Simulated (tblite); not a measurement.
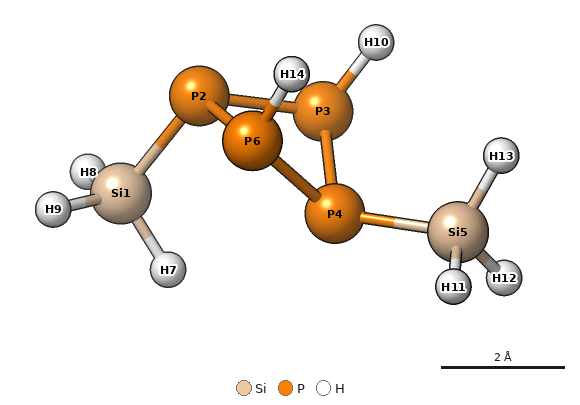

Si2P4H8, before the relaxation. The picture is a ball-and-stick view, seen at a tilt.

Theory: GFN2-xTB geometry optimisation, gas phase (tblite).

```xyz
14

Si    3.0673    0.6156    0.2797
P     1.6791   -0.8421    1.2145
P     0.3063   -1.5537   -0.3555
P    -0.7250    0.4011   -0.0832
Si   -2.8934    0.3602   -0.3874
P    -0.0697    0.2582    2.0194
H     2.3693    1.4041   -0.7551
H     4.2011   -0.0258   -0.3638
H     3.5579    1.5305    1.3109
H    -0.4859   -2.6948    0.0687
H    -3.4815    1.6086    0.1425
H    -3.1075    0.3890   -1.8581
H    -3.5525   -0.8255    0.1912
H    -0.8661   -0.6258    2.8341
```

Predict the outcome.

After 104 geometry steps the energy has fallen by 1.196 eV. The atom that moves furthest after the best rigid fit is H14 (1.79 Å). Largest moves by element: H 1.79 Å, P 1.45 Å, Si 0.80 Å. Near-neighbour distances that change, for instance: P4–Si5 2.190 → 2.266 Å, P3–H10 1.452 → 1.398 Å, P6–H14 1.442 → 1.398 Å, Si1–P2 2.219 → 2.262 Å. Among the angles between lasting bonds that change: P2–P3–H10 112.7° → 95.5°, P4–P6–H14 114.5° → 98.6°, P3–P4–Si5 115.2° → 101.0°. Among other motions, torsion angles change about P4–P6 by about 55°, P2–P6 by about 40°, P2–P3 by about 40°. The run took 1.1 s on 1 thread of Arm Neoverse V1, on a shared host.

The structure at the end:

```xyz
14

Si    3.0589    0.1427    0.6653
P     0.9189   -0.5630    0.8652
P     0.3705   -0.4318   -1.2588
P    -1.1647    1.0679   -0.7011
Si   -2.8108   -0.2744    0.0894
P     0.0077    1.4163    1.1482
H     3.1750    1.2547   -0.2852
H     3.8059   -1.0292    0.2003
H     3.4449    0.5618    2.0154
H    -0.4388   -1.5714   -1.2600
H    -3.6854    0.6120    0.8619
H    -3.4477   -0.8274   -1.1081
H    -2.2909   -1.3550    0.9440
H    -0.9441    0.9964    2.0814
```

After the run, drawn alike:

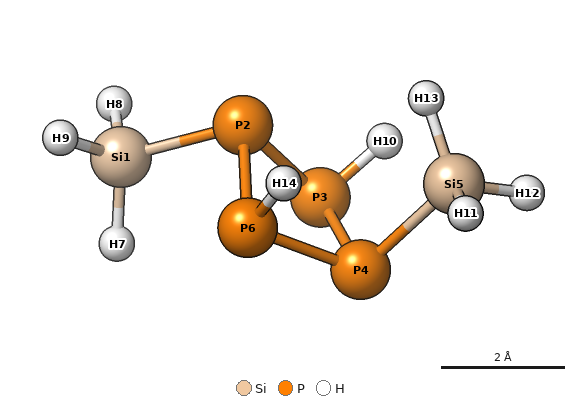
